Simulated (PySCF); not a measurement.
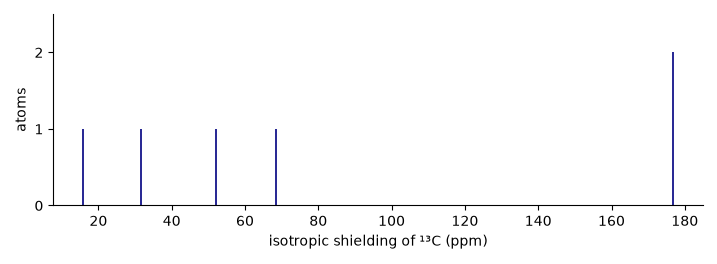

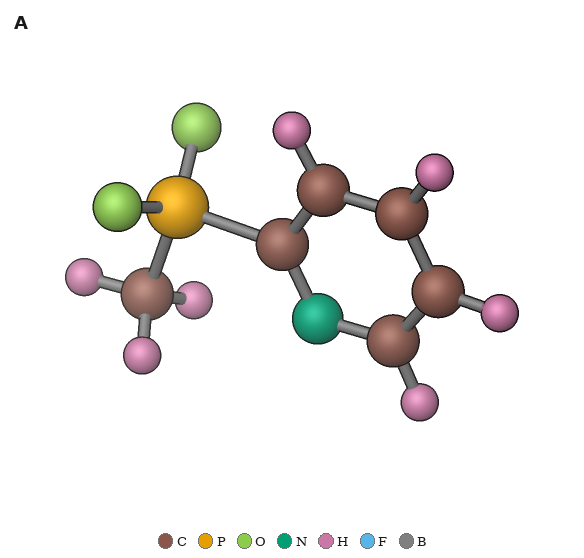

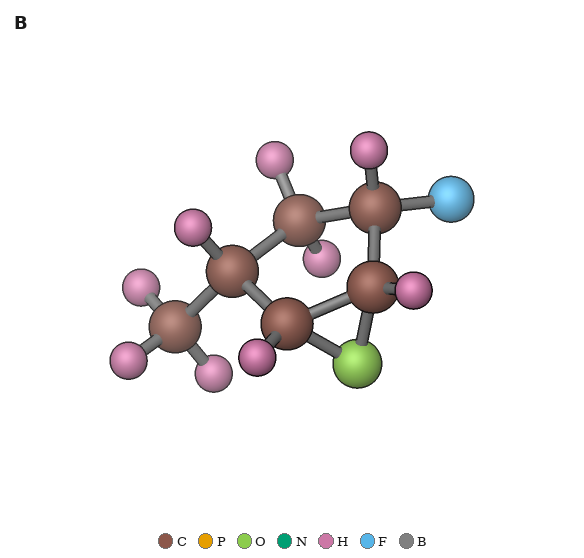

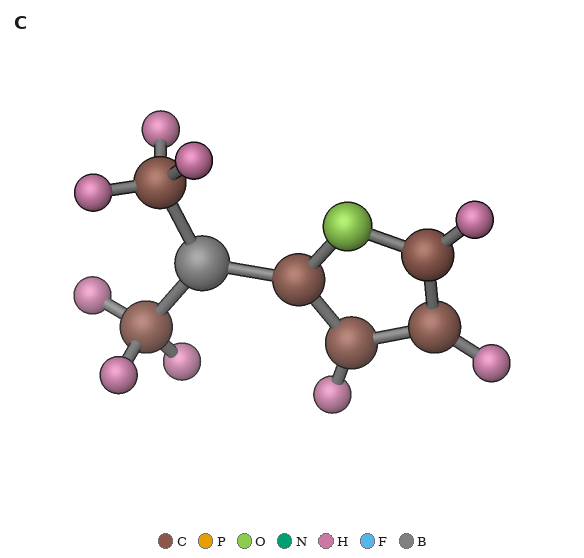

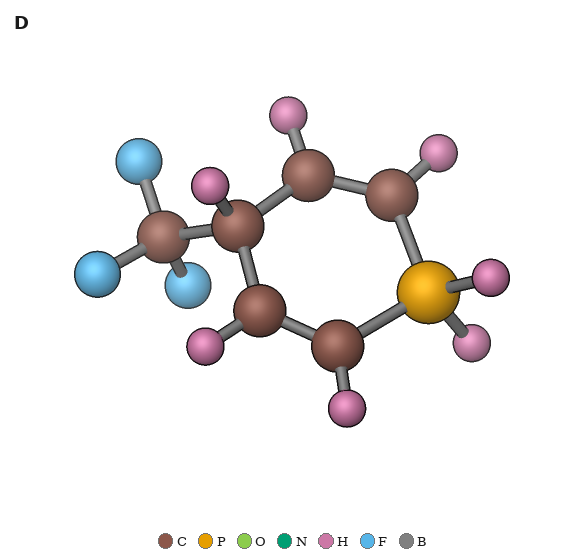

The sticks are computed shieldings of one of the molecules, for one fixed geometry (GFN2-xTB) with near-equal lines merged to their mean. Low shielding means a high chemical shift. Method: GIAO PBE0/pcSseg-1 NMR shielding, non-relativistic, gas phase (PySCF 2.14.0).

Question: Match the spectrum to a structure.

Answer: C, `CB(C)c1ccco1`. Its 6 C atoms give lines at 15.7, 31.7, 52.0, 68.4, 176.9 (2 atoms) ppm.

The geometry is semi-empirical. Around B such bond lengths and angles can be off by a tenth of an ångström or more and by several degrees, and values that hang on the shape move with them.

Cost: 4 timed runs behind this (PBE0/pcSseg-1 NMR shielding; inputs of 17 atoms) took 26 to 70 s of wall time each, on one thread of various AMD EPYC and Intel Xeon processors. The hosts were shared, so the times are rough.
